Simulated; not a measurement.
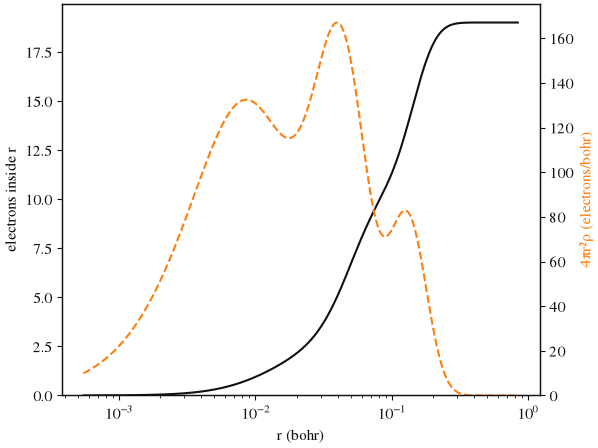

System: the U⁷³⁺ ion, configuration [Ar] 3d1 (high spin). Computed with the in-house radial solver: scalar-relativistic Kohn-Sham, BLYP, spin-polarised, spherical densities, point nucleus.

```
Z 92
configuration [Ar] 3d1 4s0 4p0
relativity scalar-relativistic
functional b88,lyp
spin polarised
nucleus point
c 137.035999084
```

The plot shows the number of electrons inside radius r (solid) and the radial density 4πr²ρ (dashed).

Q: Read the plot.

Answer: The count levels off at 19 electrons. Half of them lie within 0.0751 bohr, 90 % within 0.180 bohr and 99 % within 0.258 bohr. The radial density has minima at 0.0176 and 0.0894 bohr, where the count stands at 1.9 and 10.6; these part the shells that the density resolves.

Run time: the run behind this needed 0.2 s of wall time on one thread (processor not recorded).
